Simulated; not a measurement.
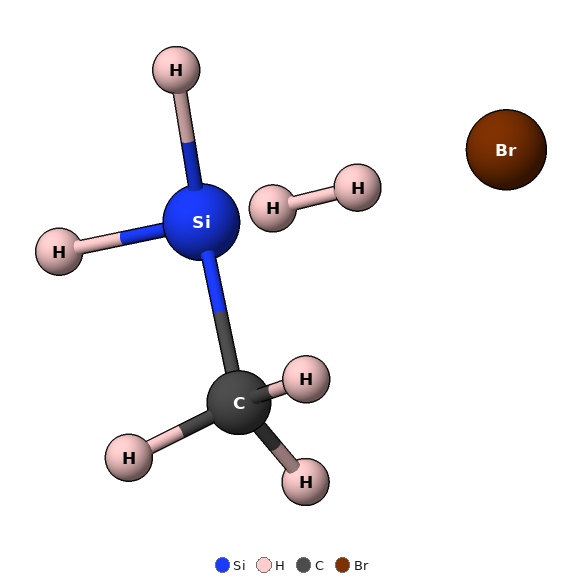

Sticks follow a distance rule. Harmonic vibrations computed with RKS PBE0-D4/def2-TZVP at a stationary point of the same level.

**Is this a minimum or a saddle point?**

A first-order saddle point: one imaginary frequency, 678i cm⁻¹.

**How many vibrational modes are there, and where do they lie?**

24 modes: 678i, 130, 168, 223, 323, 497, 604, 703, 761, 857, 884, 899, 1006, 1064, 1276, 1431, 1437, 1455, 2140, 2293, 2651, 3053, 3138, 3174 cm⁻¹.

Time and hardware: the PBE0-D4/def2-TZVP vibrational analysis behind this (10 atoms in its input) took 1.7 min of wall time on 4 threads (processor not recorded). The program was a development build.
